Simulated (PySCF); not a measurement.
**C₃H₁₀OPSi (SMILES CC(C)O[SiH2][PH]) (doublet): density, localisation and related maps**

```yaml
atoms:
  - { symbol: C, position_ang: [-1.1543, -0.7240, 1.0239] }
  - { symbol: C, position_ang: [-0.5588, 0.3933, 0.1737] }
  - { symbol: C, position_ang: [-1.6439, 1.2596, -0.4567] }
  - { symbol: O, position_ang: [0.2233, -0.1441, -0.8621] }
  - { symbol: Si, position_ang: [1.7185, -0.7504, -0.8099] }
  - { symbol: P, position_ang: [2.9611, 0.4804, 0.5803] }
  - { symbol: H, position_ang: [-1.7878, -0.3075, 1.8021] }
  - { symbol: H, position_ang: [-1.7465, -1.3859, 0.3963] }
  - { symbol: H, position_ang: [-0.3585, -1.3026, 1.4869] }
  - { symbol: H, position_ang: [0.0874, 1.0206, 0.8093] }
  - { symbol: H, position_ang: [-2.2834, 0.6446, -1.0854] }
  - { symbol: H, position_ang: [-1.1900, 2.0306, -1.0739] }
  - { symbol: H, position_ang: [-2.2458, 1.7307, 0.3154] }
  - { symbol: H, position_ang: [1.7259, -2.1446, -0.3399] }
  - { symbol: H, position_ang: [2.0921, -0.6487, -2.2152] }
  - { symbol: H, position_ang: [4.1532, -0.1432, 0.2441] }
```

Geometry: GFN2-xTB.

Method: UKS B3LYP, pcH-1 on C H O P Si, non-relativistic, mean-field spin-orbit, GIAO (PySCF).

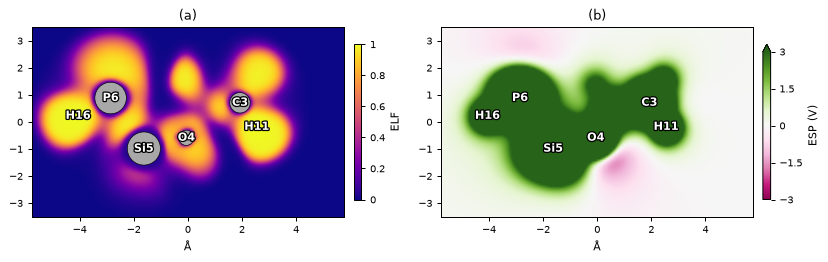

Figure 1. (a) electron localisation function; (b) electrostatic potential on the plane of atoms O4, Si5 and P6. Grey discs cover the atomic cores in the ELF map.

### What do the fields say about this system?

Atoms in the plane: C, O, Si, P and H.
Si–O (1.61 Å): the ELF peaks at about 0.85 between the atoms, as expected for a polar covalent bond.
Si–P (2.23 Å): the ELF peaks at about 0.95 between the atoms: a shared electron pair.
C–H (1.09 Å): the ELF climbs to about 1 towards the hydrogen, as it does in any bond to H (an ordinary covalent bond to hydrogen).
P–H (1.39 Å): the ELF climbs to about 1 towards the hydrogen.
The ELF also peaks beside O4 and P6, away from the bonds: non-bonding electrons, paired or unpaired.
In this plane, outside the dense part of the molecule, the potential is most negative (−1.5 V) near O4.

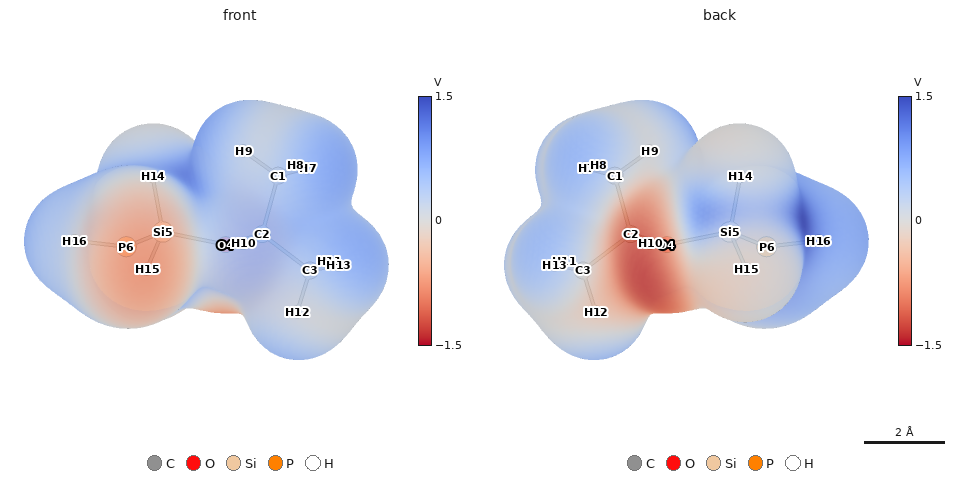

Figure 2. The electrostatic potential painted on the density surface at 0.002 e/bohr³, seen from the front and from behind; the colour scale runs from red (negative) to blue (positive).

### Where is the surface potential most negative and most positive?

The most negative region (about −1.2 V, or −28 kcal/mol for a unit charge) lies over O4, the most positive (about +1.3 V, or +30 kcal/mol for a unit charge) over Si5. O4 is a likely acceptor of a hydrogen bond.

Time and hardware: the PySCF run behind this (16 atoms in its input) took 71 s of wall time on one thread of Arm Neoverse V2, with a peak memory of 1 GiB. The host was shared with other jobs, which can slow a run.
